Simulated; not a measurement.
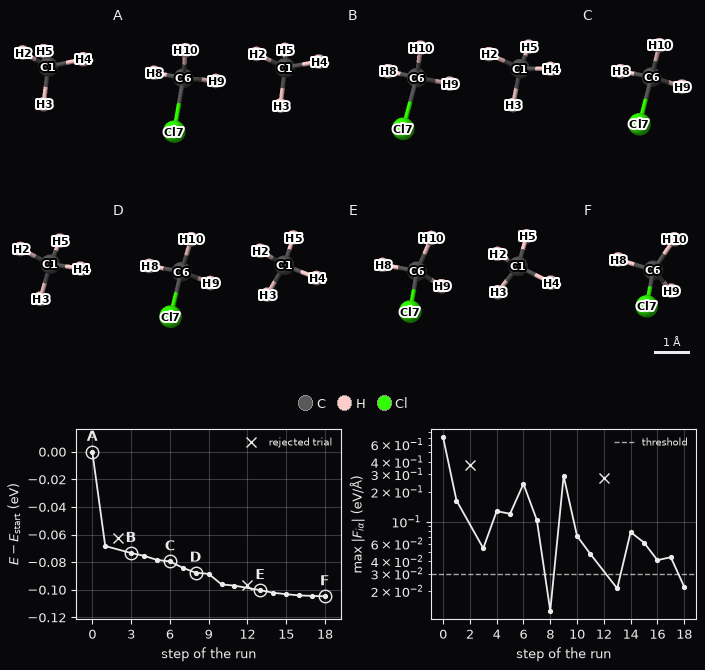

Frames of a relaxation of C₂H₇Cl (coarse preliminary run), marked on the history of the run. Style: ball-and-stick. Shown at a tilt.

All numbers below come from RKS PBE-D4/def2-SVP.

Input file:
```yaml
crystal:
  periodic: [false, false, false]
  atoms:
    - {symbol: C, position_ang: [-0.044200, 0.133500, -1.973800]}
    - {symbol: H, position_ang: [0.004500, 0.792200, -2.832200]}
    - {symbol: H, position_ang: [-0.988000, -0.396500, -1.979200]}
    - {symbol: H, position_ang: [0.032900, 0.719600, -1.066300]}
    - {symbol: H, position_ang: [0.770500, -0.578700, -2.018400]}
    - {symbol: C, position_ang: [0.195000, -0.142900, 1.991800]}
    - {symbol: Cl, position_ang: [-1.567000, -0.040900, 1.780300]}
    - {symbol: H, position_ang: [0.587700, -0.823400, 1.243100]}
    - {symbol: H, position_ang: [0.397100, -0.514200, 2.991500]}
    - {symbol: H, position_ang: [0.611500, 0.851300, 1.863200]}
basis:
  gaussian: {orbitals: def2-SVP}
hamiltonian: {xc: pbe, dispersion: d4}
relax: {f_tol: 0.03, max_steps: 250}
```

Run as
```bash
dft run in.yaml --threads 4 --pin off --events-out ev --progress --plain --max-ram 9574MiB
```

Describe the path.

Answer. The atom that moves furthest after the best rigid fit is Cl7 (0.85 Å). By element the largest moves are Cl 0.85 Å, H 0.82 Å, C 0.15 Å. Some distances before and after: C1–H2 1.083 → 1.106 Å, C6–H10 1.086 → 1.106 Å, C6–Cl7 1.778 → 1.793 Å. After 16 accepted moves (18 points after the start) the energy has fallen by 0.105 eV. The largest force component goes from 0.71 to 0.022 eV/Å. The line search rejected the trial steps at points 2, 12 of the run. The forces were under the threshold at step 8, but the run went on from there. From step 0 to 3: Cl7 moves most (0.21 Å), energy −0.073 eV. From step 3 to 6: H4 moves most (0.30 Å), energy −0.006 eV. From step 6 to 8: H and Cl atoms move most (0.13 Å), energy −0.008 eV. From step 8 to 13: H4 moves most (0.34 Å), energy −0.013 eV. From step 13 to 18: H10 moves most (0.26 Å), energy −0.004 eV.

Limits of the set-up: the start holds two separate molecules, 2.8 Å apart at their closest, whose relative position is a soft coordinate.

Time and hardware: the run behind this (10 atoms in its input) took 12 s of wall time on 4 threads of Arm Neoverse V1. The host was shared, and the program was a development build.
